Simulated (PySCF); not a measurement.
Run report: C7H9NO (charge +2), NMR shielding calculation

The run: NMR shielding calculation of C7H9NO, charge +2. Method and program: common gauge origin wB97X-D/3-21G NMR shielding, non-relativistic, gas phase (PySCF 2.14.0).

Some settings of this run were made unusual or wrong on purpose. The geometry comes from this level: GFN2-xTB. Figures and captions count atoms from 1; the log counts them from 0 in places.

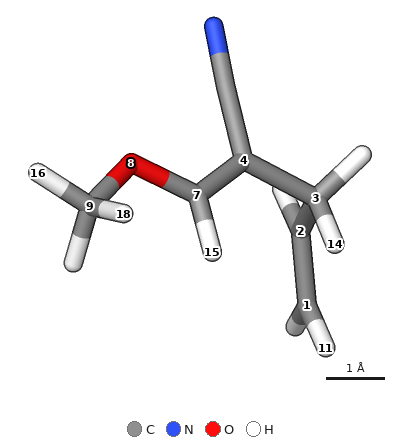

The input geometry (stick view, seen at a tilt; atoms are numbered from 1 in the order of the input).

Outcome

```tsv
quantity	value
outcome	converged
total energy	−398.851619 hartree
HOMO	−19.15 eV
LUMO	−15.04 eV
isotropic shielding, C	16.7 to 199.9 ppm
isotropic shielding, N	−590.4 ppm
isotropic shielding, O	−151.3 ppm
isotropic shielding, H	−119.0 to 81.5 ppm
hardware	1 CPU thread, shared host
wall time	20 s
peak memory	0.6 GiB
```

Some settings of this run were drawn to be unusual or wrong; see gauge = [2, 0, 0]. It converged; results that depend on the unusual settings are not reference values.

The input
```
{"job": {"kind": "nmr", "xc": "wB97X-D", "basis": "3-21G", "pop": false, "gauge": [2, 0, 0], "scf": {"max_cycle": 68}}, "charge": 2, "multiplicity": 1}
C     -2.826403    -0.110054    -1.251111
C     -2.260495    -0.457896    -0.111793
C     -1.404104     0.454775     0.717056
C     -0.019516    -0.131471     0.860418
C      0.119597    -1.185962     1.783847
N      0.183717    -2.035169     2.553213
C      1.016555     0.290530     0.119608
O      2.246880    -0.248373     0.208874
C      3.239716     0.322756    -0.611720
H     -3.429933    -0.795829    -1.820427
H     -2.719142     0.882219    -1.659419
H     -2.377214    -1.458607     0.282679
H     -1.850473     0.560349     1.710373
H     -1.342463     1.439810     0.251363
H      0.884120     1.103311    -0.589365
H      4.144295    -0.257436    -0.442360
H      2.963034     0.265001    -1.669353
H      3.423069     1.368364    -0.343540
```

The first line tells a small driver script what to run in PySCF; the rest is the geometry in Å.

Command:
```bash
OMP_NUM_THREADS=1 python <driver script> task.json out
```

Log
```
final grid: 149008 points
cycle   1  E = -398.5478143533  dE =  2.526e+00  |g| = 9.517e-01  |ddm| = 4.331e+00
cycle   2  E = -398.0183210579  dE =  5.295e-01  |g| = 1.782e+00  |ddm| = 3.062e+00
cycle   3  E = -398.8238575916  dE = -8.055e-01  |g| = 3.052e-01  |ddm| = 2.148e+00
cycle   4  E = -398.8387441740  dE = -1.489e-02  |g| = 2.243e-01  |ddm| = 5.480e-01
cycle   5  E = -398.8508198585  dE = -1.208e-02  |g| = 4.773e-02  |ddm| = 2.086e-01
cycle   6  E = -398.8513428971  dE = -5.230e-04  |g| = 2.175e-02  |ddm| = 5.759e-02
cycle   7  E = -398.8514976954  dE = -1.548e-04  |g| = 1.183e-02  |ddm| = 3.078e-02
cycle   8  E = -398.8515708307  dE = -7.314e-05  |g| = 6.116e-03  |ddm| = 2.345e-02
cycle   9  E = -398.8516006834  dE = -2.985e-05  |g| = 3.522e-03  |ddm| = 1.600e-02
cycle  10  E = -398.8516158400  dE = -1.516e-05  |g| = 1.373e-03  |ddm| = 1.555e-02
cycle  11  E = -398.8516180298  dE = -2.190e-06  |g| = 5.885e-04  |ddm| = 4.939e-03
cycle  12  E = -398.8516185930  dE = -5.633e-07  |g| = 1.439e-04  |ddm| = 3.166e-03
cycle  13  E = -398.8516186400  dE = -4.696e-08  |g| = 9.012e-05  |ddm| = 5.200e-04
cycle  14  E = -398.8516186601  dE = -2.008e-08  |g| = 3.887e-05  |ddm| = 4.741e-04
cycle  15  E = -398.8516186632  dE = -3.099e-09  |g| = 2.121e-05  |ddm| = 1.903e-04
cycle  16  E = -398.8516186636  dE = -3.909e-10  |g| = 1.073e-05  |ddm| = 5.224e-05
converged SCF energy = -398.8516186636

GIAO shielding tensors (ppm)
atom      isotropic    diamagn.    paramagn.     s11        s22        s33       span
  0 C       16.723     231.510    -214.788   -148.859     29.922    169.105    317.964
  1 C       40.412     349.711    -309.299   -187.156     58.168    250.225    437.380
  2 C      199.878     376.938    -177.060    116.179    215.253    268.200    152.021
  3 C      134.252     491.762    -357.510   -174.720    220.304    357.171    531.891
  4 C      149.885     461.187    -311.302     69.543    100.550    279.563    210.021
  5 N     -590.404     285.736    -876.140  -1120.675   -449.618   -200.918    919.757
  6 C      124.509     493.728    -369.219    -78.356    172.411    279.472    357.828
  7 O     -151.294     580.426    -731.720   -911.871     37.238    420.750   1332.621
  8 C      172.105     365.329    -193.224    138.424    166.317    211.573     73.149
  9 H     -118.968    -186.080      67.112   -240.871   -185.911     69.879    310.750
 10 H        7.615      13.167      -5.552   -138.816     -6.776    168.438    307.253
 11 H       -0.104     -13.206      13.102   -154.805    -11.229    165.721    320.527
 12 H      -24.191     -67.985      43.794   -126.997    -65.130    119.553    246.550
 13 H       62.682      92.894     -30.212    -44.814     56.216    176.643    221.456
 14 H       81.517     142.459     -60.941      6.252     97.614    140.686    134.434
 15 H       19.126      32.075     -12.950     -5.928      9.981     53.324     59.251
 16 H       45.444      73.108     -27.663      2.901     51.868     81.564     78.663
 17 H       39.950      63.189     -23.239      2.964     42.609     74.278     71.313
```

Hardware used: one thread of Arm Neoverse N1. The machine was shared with other jobs.
